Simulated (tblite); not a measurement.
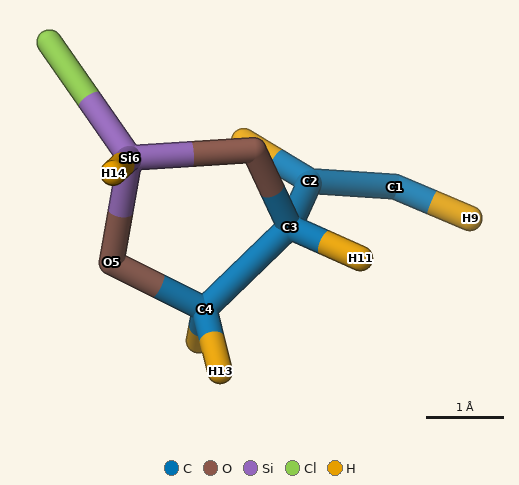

*The input geometry (stick view, seen at a tilt; atoms are numbered from 1 in the order of the input).*

C₄H₆ClO₂Si: frequency calculation

- system: C₄H₆ClO₂Si, multiplicity 2
- method: GFN2-xTB harmonic vibrations, gas phase (tblite 0.8.0)

It belongs to a series of runs on one base structure; here: H removed from sp2 C.

**The input**
```
{"job": {"kind": "ir", "xc": "GFN2-xTB", "basis": "xTB"}, "charge": 0, "multiplicity": 2}
C      2.729753     0.606854     0.040515
C      1.462980     0.630264    -0.184446
C      0.404872    -0.237240     0.506327
C     -0.281968    -1.154621    -0.533866
O     -1.467173    -0.530058    -0.936958
Si    -1.964439     0.572511     0.166314
Cl    -2.393030     2.302600    -0.709848
O     -0.587449     0.582758     1.052986
H      3.431953     0.093299     0.653743
H      1.014956     1.305438    -0.904489
H      0.862213    -0.816873     1.312374
H      0.349813    -1.316419    -1.409692
H     -0.524726    -2.120192    -0.078856
H     -3.038434     0.081207     1.003730
```

The first line tells a small driver script what to run in tblite; the rest is the geometry in Å.

Launched with:
```bash
OMP_NUM_THREADS=1 python <driver script> task.json out
```

**Output**
```
mode    cm-1     km/mol
  1      45.6      0.24
  2      67.0      0.27
  3     111.1      1.96
  4     146.7      0.92
  5     238.7     25.25
  6     313.6      0.37
  7     315.4      5.41
  8     373.2      3.48
  9     480.4     61.10
 10     572.2     37.96
 11     597.4     34.24
 12     631.7     23.42
 13     694.0     84.64
 14     720.9    263.04
 15     750.9     32.96
 16     808.3    191.33
 17     838.8    119.88
 18     869.7     43.73
 19     921.1     44.83
 20     971.7     21.16
 21    1033.4      0.60
 22    1075.6     81.38
 23    1101.4    307.05
 24    1174.2      4.00
 25    1198.3      1.52
 26    1231.4     14.15
 27    1268.9     17.07
 28    1296.0      4.88
 29    1471.4      0.92
 30    1725.4      3.76
 31    2394.0    204.10
 32    2925.1     29.05
 33    2946.6     56.33
 34    2973.3     22.71
 35    3009.4     15.65
 36    3200.4     16.59
```

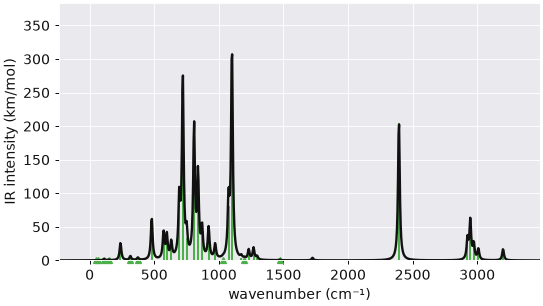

*Harmonic infrared spectrum, unscaled: sticks (degenerate modes added up, dark ones marked on the axis) with a Lorentzian envelope of 16 cm⁻¹ full width, scaled to the tallest stick.*

36 modes from 46 to 3200 cm⁻¹, none imaginary. The strongest line is at 1101 cm⁻¹ (307 km/mol).

**Key numbers**

| quantity | value |
| --- | --- |
| outcome | converged |
| total energy | −708.7973 eV |
| zero-point energy | 57.8880 kcal/mol |
| hardware | 1 CPU thread, shared host |
| peak memory | 0.18 GiB |

Cost: the GFN2-xTB harmonic vibrations run behind this (14 atoms in its input) needed 0.45 s of wall time on one thread of Arm Neoverse V2. The machine was shared with other jobs.
